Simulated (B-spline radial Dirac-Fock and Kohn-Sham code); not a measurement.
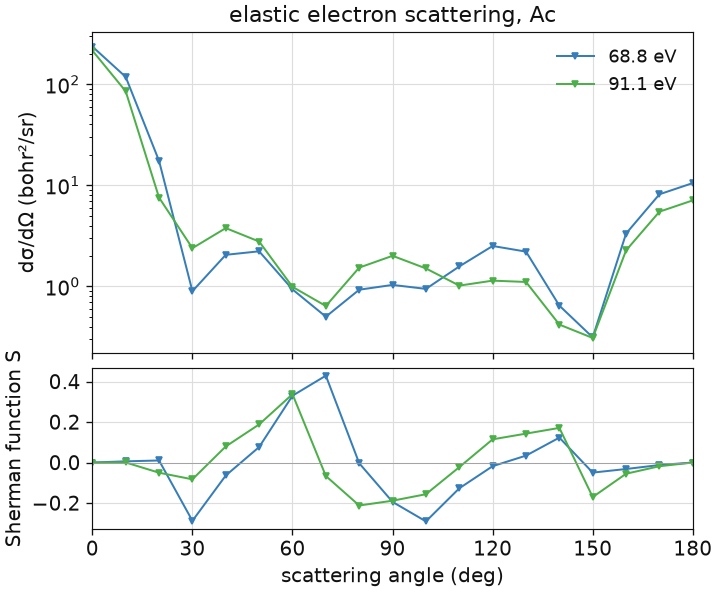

Differential cross section for elastic electron scattering and the Sherman function against angle at 68.8 eV and 91.1 eV, computed at the marked angles. It refers to neutral actinium. The calculation used Dirac partial waves in the static Dirac–Fock field with Furness–McCarthy exchange, no polarisation or absorption (a radial B-spline solver).

Question: What does this calculation give for the integrated and first transport cross sections at 68.8 eV, and for the share scattered backwards?

Answer: 51.0 and 21.5 bohr²; 22 % goes into the backward hemisphere.

Question: Where are the minima at 68.8 eV?

Answer: Near 30° (0.90 bohr²/sr), 70° (0.50 bohr²/sr), 100° (0.94 bohr²/sr) and 150° (0.31 bohr²/sr), to the spacing of the grid. The model is rough under about 200 eV.

Question: How polarised can the scattered electrons become at 68.8 eV?

Answer: The Sherman function reaches 0.43 near 70° on this grid. Near a deep minimum it can peak far higher between the marked angles.

Question: By what factor does the cross section at 68.8 eV drop from 0° to 180°?

Answer: From 236 to 11 bohr²/sr, a factor of 22. The model is rough under about 200 eV.
